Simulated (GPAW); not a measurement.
**Run report: SiNH$_{3}$F (charge −1), excited-state calculation**

The run: excited-state calculation of SiNH$_{3}$F, charge −1. Method and program: RT-TDDFT (BLYP)/dzp, scalar-relativistic datasets (GPAW 26.7.0).

The geometry comes from this level: GFN2-xTB. Figures and captions count atoms from 1; the log counts them from 0 in places.

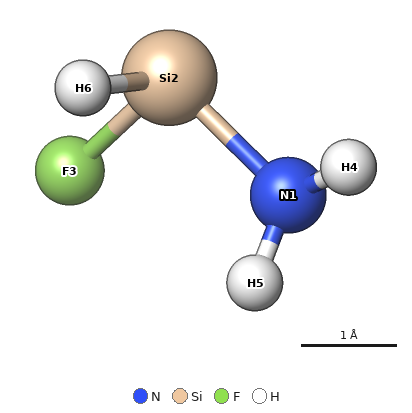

The structure (ball-and-stick view, seen at a tilt; atoms are numbered from 1 in the order of the input).

### Input file (gs.py)
```python
import numpy as np
from ase import Atoms
from ase.units import Bohr
from gpaw import GPAW, setup_paths
from gpaw.atom.configurations import parameters
from gpaw.atom.generator import Generator
from gpaw.lcaotddft import LCAOTDDFT
from gpaw.lcaotddft.dipolemomentwriter import DipoleMomentWriter
from gpaw.tddft.spectrum import photoabsorption_spectrum

# Atomic positions
positions_bohr = np.array(
              [[ -1.334657,   0.121131,  -1.240341],
               [ -0.034771,  -1.082152,   1.632780],
               [  2.539357,  -2.575300,   0.331401],
               [ -2.686038,   1.435568,  -0.894918],
               [ -0.060604,   0.921260,  -2.449784],
               [  1.576731,   1.179491,   2.620861]])
atoms = Atoms("NSiFHHH", positions=positions_bohr * Bohr)
atoms.center(vacuum=5.0)

# PAW datasets for this functional
for symbol in ["F", "H", "N", "Si"]:
    Generator(symbol, xcname="BLYP", scalarrel=True, nofiles=True, txt=None).run(**parameters[symbol])
setup_paths.insert(0, ".")

# GPAW settings
calc = GPAW(mode="lcao",
            basis="dzp",
            h=0.3,
            xc="BLYP",
            charge=-1,
            occupations={"name": "fermi-dirac", "width": 0.05},
            convergence={"density": 1e-08},
            maxiter=200,
            symmetry="off",
            legacy_gpaw=True,
            txt="-")
atoms.calc = calc
atoms.get_potential_energy()
calc.write("gs.gpw", mode="all")

# Real-time TDDFT
td = LCAOTDDFT("gs.gpw", txt="td.txt")
DipoleMomentWriter(td, "dm.dat")
td.absorption_kick([0.0, 0.0, 1e-05])
td.propagate(20, 300)
photoabsorption_spectrum("dm.dat", "spec.dat", width=0.4, e_max=20, delta_e=0.1)
spec = np.loadtxt("spec.dat")
w, strength = spec[:, 0], spec[:, 3]
for i in range(1, len(w) - 1):
    if strength[i] > max(strength[i - 1], strength[i + 1], 0.02 * strength.max()):
        print(f'peak at {w[i]:6.2f} eV, S = {strength[i]:.4f} / eV')
```

Hardware: 1 thread of Arm Neoverse V2, 24 GiB of memory available, shared host.

Launched with:
```bash
OMP_NUM_THREADS=1 python gs.py
```

### What the program printed
```
___ ___ ___ _ _ _
 |   |   |_  | | | |
 | | | | | . | | | |
 |__ |  _|___|_____|  26.7.0
 |___|_|

units:  Angstrom and eV
cores:  1
OpenMP: False

Versions:
  Python: 3.12.14
  ASE:    3.29.0
  Numpy:  2.5.5
  Scipy:  1.18.1
  Libxc:  7.0.0

        _gpaw.cpython-312-aarch64-linux-gnu.so

Input parameters:
  basis: dzp
  charge: -1
  convergence: {density: 1e-08}
  h: 0.3
  maxiter: 200
  mode: lcao
  occupations: {name: fermi-dirac,
                width: 0.05}
  symmetry: off
  xc: BLYP

System changes: positions, numbers, cell, pbc, initial_charges, initial_magmoms

Initialize ...

species:
  N:
    name:    Nitrogen
    Z:       7.0
    valence: 5
    core:    2
    charge:  0.0  # [|e|]
    file:    N.BLYP
    compensation charges:
      type: gauss
      rc: 0.18  # [Å]
      lmax: 2
    cutoffs:
      filter: 1.11  # [Å]
      core: 0.96  # [Å]
    projectors
    | kind |    occ | energy [eV] | rcut [Å] |
    |------|--------|-------------|----------|
    |   2s |  2.000 |     -18.447 |    0.603 |
    |   2p |  3.000 |      -7.063 |    0.529 |
    |    s |        |       8.764 |    0.603 |
    |    p |        |      20.148 |    0.529 |
    |    d |        |       0.000 |    0.577 |

    LCAO basis set for N:
      Name: dzp
      File: N.dzp.basis.gz
      Number of radial functions: 5
      Number of spherical harmonics: 13
        l=0, rc=4.8594 Bohr: 2s-sz confined orbital
        l=1, rc=6.0625 Bohr: 2p-sz confined orbital
        l=0, rc=2.6094 Bohr: 2s-dz split-valence wave
        l=1, rc=3.2656 Bohr: 2p-dz split-valence wave
        l=2, rc=6.0625 Bohr: d-type Gaussian polarization
      Number of RI-basis functions 0

  Si:
    name:    Silicon
    Z:       14.0
    valence: 4
    core:    10
    charge:  0.0  # [|e|]
    file:    Si.BLYP
    compensation charges:
      type: gauss
      rc: 0.33  # [Å]
      lmax: 2
    cutoffs:
      filter: 1.86  # [Å]
      core: 2.06  # [Å]
    projectors
    | kind |    occ | energy [eV] | rcut [Å] |
    |------|--------|-------------|----------|
    |   3s |  2.000 |     -10.683 |    1.058 |
    |   3p |  2.000 |      -3.928 |    1.058 |
    |    s |        |      16.528 |    1.058 |
    |    p |        |      23.284 |    1.058 |
    |    d |        |       0.000 |    1.058 |

    LCAO basis set for Si:
      Name: dzp
      File: Si.dzp.basis.gz
      Number of radial functions: 5
      Number of spherical harmonics: 13
        l=0, rc=6.8594 Bohr: 3s-sz confined orbital
        l=1, rc=9.0625 Bohr: 3p-sz confined orbital
        l=0, rc=3.8906 Bohr: 3s-dz split-valence wave
        l=1, rc=5.2344 Bohr: 3p-dz split-valence wave
        l=2, rc=9.0625 Bohr: d-type Gaussian polarization
      Number of RI-basis functions 0

  F:
    name:    Fluorine
    Z:       9.0
    valence: 7
    core:    2
    charge:  0.0  # [|e|]
    file:    F.BLYP
    compensation charges:
      type: gauss
      rc: 0.20  # [Å]
      lmax: 2
    cutoffs:
      filter: 1.14  # [Å]
      core: 0.74  # [Å]
    projectors
    | kind |    occ | energy [eV] | rcut [Å] |
    |------|--------|-------------|----------|
    |   2s |  2.000 |     -29.774 |    0.635 |
    |   2p |  5.000 |     -11.120 |    0.635 |
    |    s |        |      -2.562 |    0.635 |
    |    p |        |      16.091 |    0.635 |
    |    d |        |       0.000 |    0.635 |

    LCAO basis set for F:
      Name: dzp
      File: F.dzp.basis.gz
      Number of radial functions: 5
      Number of spherical harmonics: 13
        l=0, rc=3.8594 Bohr: 2s-sz confined orbital
        l=1, rc=4.8750 Bohr: 2p-sz confined orbital
        l=0, rc=2.0156 Bohr: 2s-dz split-valence wave
        l=1, rc=2.6094 Bohr: 2p-dz split-valence wave
        l=2, rc=4.8750 Bohr: d-type Gaussian polarization
      Number of RI-basis functions 0

  H:
    name:    Hydrogen
    Z:       1.0
    valence: 1
    core:    0
    charge:  0.0  # [|e|]
    file:    H.BLYP
    compensation charges:
      type: gauss
      rc: 0.15  # [Å]
      lmax: 2
    cutoffs:
      filter: 0.85  # [Å]
      core: 0.53  # [Å]
    projectors
    | kind |    occ | energy [eV] | rcut [Å] |
    |------|--------|-------------|----------|
    |   1s |  1.000 |      -6.535 |    0.476 |
    |    s |        |      20.676 |    0.476 |
    |    p |        |       0.000 |    0.476 |

    LCAO basis set for H:
      Name: dzp
      File: H.dzp.basis.gz
      Number of radial functions: 3
      Number of spherical harmonics: 5
        l=0, rc=6.4219 Bohr: 1s-sz confined orbital
        l=0, rc=3.6094 Bohr: 1s-dz split-valence wave
        l=1, rc=6.4219 Bohr: p-type Gaussian polarization
      Number of RI-basis functions 0

Reference energy: -12128.650173  # eV

Spin-paired calculation

Convergence criteria:
 Maximum [total energy] change in last 3 cyles: 0.0005 eV / valence electron
 Maximum integral of absolute [dens]ity change: 1e-08 electrons / valence electron
 Maximum integral of absolute [eigenst]ate change: 4e-08 eV^2 / valence electron
 Maximum number of scf [iter]ations: 200
 (Square brackets indicate name in SCF output, whereas a 'c' in
 the SCF output indicates the quantity has converged.)

Symmetries present (total): 1

  ( 1  0  0)
  ( 0  1  0)
  ( 0  0  1)

1 k-point (Gamma)
1 k-point in the irreducible part of the Brillouin zone
       k-points in crystal coordinates                weights
   0:     0.00000000    0.00000000    0.00000000          1/1

Wave functions: LCAO
  Diagonalizer: Serial LAPACK
  Atomic Correction: dense with blas
  Data-type: float

Occupation numbers: Fermi-Dirac:
  width: 0.0500  # eV

Eigensolver
   LCAO using direct dense diagonalizer

Densities:
  Coarse grid: 44*40*44 grid
  Fine grid: 88*80*88 grid
  Total Charge: -1.000000

Density mixing:
  Method: separate
  Backend: msr1
  Linear mixing parameter: 0.05
  old densities: 10
  Width of damping distribution: 1.1
  Damping of long wavelength oscillations: 1  # (no daming)

Hamiltonian:
  XC and Coulomb potentials evaluated on a 88*80*88 grid
  Using the BLYP Exchange-Correlation functional
  Interpolation: tri-quintic (5. degree polynomial)
  Poisson solver: FastPoissonSolver using
    Stencil: 6*3+1=19 point O(h^6) finite-difference Laplacian
    FFT axes: []
    FST axes: [np.int64(1), np.int64(0), np.int64(2)]

XC parameters: BLYP with 2 nearest neighbor stencil

Memory estimate:
  Process memory now: 184.82 MiB
  Calculator: 39.54 MiB
    Density: 27.24 MiB
      Arrays: 14.79 MiB
      Localized functions: 1.45 MiB
      Mixer: 11.00 MiB
    Hamiltonian: 9.79 MiB
      Arrays: 9.67 MiB
      XC: 0.00 MiB
      Poisson: 0.00 MiB
      vbar: 0.11 MiB
    Wavefunctions: 2.51 MiB
      C [qnM]: 0.01 MiB
      S, T [2 x qmm]: 0.04 MiB
      P [aqMi]: 0.00 MiB
      BasisFunctions: 2.46 MiB
      Eigensolver: 0.00 MiB

Total number of cores used: 1

Number of atoms: 6
Number of atomic orbitals: 54
Number of bands in calculation: 15
Number of valence electrons: 20
Bands to converge: occupied

... initialized

Initializing position-dependent things.

Density initialized from atomic densities
        .------------------------------.
       /|                              |
      / |                              |
     /  |                              |
    /   |                              |
   /    |                              |
  /     |                              |
 *      |                              |
 |      |                              |
 |      |              H               |
 |      |                              |
 |      |           Si                 |
 |      |        H N   F               |
 |      |           H                  |
 |      |                              |
 |      |                              |
 |      .------------------------------.
 |     /                              /
 |    /                              /
 |   /                              /
 |  /                              /
 | /                              /
 |/                              /
 *------------------------------*

Atomic positions and initial magnetic moments

Positions:
   0 N      5.715120    6.426890    5.640010    ( 0.0000,  0.0000,  0.0000)
   1 Si     6.402990    5.790140    7.160400    ( 0.0000,  0.0000,  0.0000)
   2 F      7.765160    5.000000    6.471740    ( 0.0000,  0.0000,  0.0000)
   3 H      5.000000    7.122460    5.822800    ( 0.0000,  0.0000,  0.0000)
   4 H      6.389320    6.850300    5.000000    ( 0.0000,  0.0000,  0.0000)
   5 H      7.255760    6.986950    7.683270    ( 0.0000,  0.0000,  0.0000)

Unit cell:
           periodic     x           y           z      points  spacing
  1. axis:    no    12.765160    0.000000    0.000000    44     0.2901
  2. axis:    no     0.000000   12.122460    0.000000    40     0.3031
  3. axis:    no     0.000000    0.000000   12.683270    44     0.2883

  Lengths:  12.765160  12.122460  12.683270
  Angles:   90.000000  90.000000  90.000000

Effective grid spacing dv^(1/3) = 0.2937

iter:   1 00:00:01   -23.393986        c
iter:   2 00:00:01   -23.235120        c -0.86
iter:   3 00:00:01   -22.316216        c -0.89
iter:   4 00:00:02   -22.312710        c -1.68
iter:   5 00:00:02   -22.309152c       c -2.14
iter:   6 00:00:02   -22.309030c       c -2.88
iter:   7 00:00:02   -22.309015c       c -3.25
iter:   8 00:00:03   -22.309011c       c -3.84
iter:   9 00:00:03   -22.309010c       c -4.45
iter:  10 00:00:03   -22.309010c       c -4.89
iter:  11 00:00:03   -22.309010c       c -5.51
iter:  12 00:00:03   -22.309010c       c -6.01
iter:  13 00:00:04   -22.309010c       c -6.56
iter:  14 00:00:04   -22.309010c       c -7.33
iter:  15 00:00:04   -22.309010c       c -7.68
iter:  16 00:00:04   -22.309010c       c -8.22c

Converged after 16 iterations.

Dipole moment: (-6.639669, -5.523913, -7.003847) |e|*Ang

Energy contributions relative to reference atoms: (reference = -12128.650173)

Kinetic:        +32.881232
Potential:      -28.423403
External:        +0.000000
XC:             -32.722368
Entropy (-ST):   -0.000000
Local:           +5.955530
SIC:             +0.000000
--------------------------
Free energy:    -22.309010
Extrapolated:   -22.309010

 Band  Eigenvalues  Occupancy
    0    -21.52922    2.00000
    1    -14.80377    2.00000
    2     -5.96924    2.00000
    3     -5.78781    2.00000
    4     -3.53968    2.00000
    5     -2.93740    2.00000
    6     -2.26929    2.00000
    7     -1.44959    2.00000
    8      0.17378    2.00000
    9      2.36174    2.00000
   10      6.06765    0.00000
   11      6.53453    0.00000
   12      7.96080    0.00000
   13      8.30771    0.00000
   14      9.01684    0.00000

Fermi level: 3.61149

Gap: 3.706 eV
Transition (v -> c):
  (s=0, k=0, n=9, [0.00, 0.00, 0.00]) -> (s=0, k=0, n=10, [0.00, 0.00, 0.00])
No difference between direct/indirect transitions
Writing to gs.gpw (mode='all')

Calculating photoabsorption spectrum from file "dm.dat"
Sinc contamination 0.0012972092969673178
Sinc contamination 0.00129721
Calculated photoabsorption spectrum saved to file "spec.dat"
peak at   4.40 eV, S = 0.1337 / eV
peak at   6.40 eV, S = 0.2400 / eV
peak at   9.30 eV, S = 0.4464 / eV
peak at  10.80 eV, S = 0.3229 / eV
peak at  12.60 eV, S = 0.9168 / eV
peak at  14.50 eV, S = 0.4634 / eV
peak at  17.30 eV, S = 0.6155 / eV
```

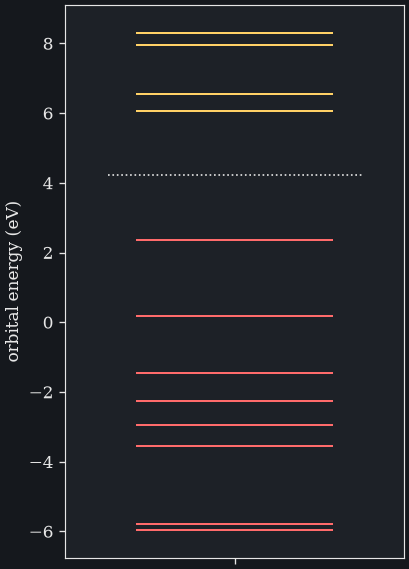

Orbital energies near the frontier; the dotted line parts filled from empty levels, and levels within 0.02 eV of each other stand side by side. Highest filled 2.36 eV, lowest empty 6.07 eV, 3.71 eV apart.

### Key numbers

| quantity | value |
| --- | --- |
| outcome | converged |
| energy relative to the program's reference atoms | −22.3090 eV |
| basis functions | 54 |
| HOMO | 2.36 eV |
| LUMO | 6.07 eV |
| wall time | 2.2 min |
| peak memory | 0.3 GiB |

Further notes kept with the run: highest occupied level above vacuum; datasets made with stock radii, not tested. On so coarse a grid the energy depends on the position of the molecule, which gives spurious forces.
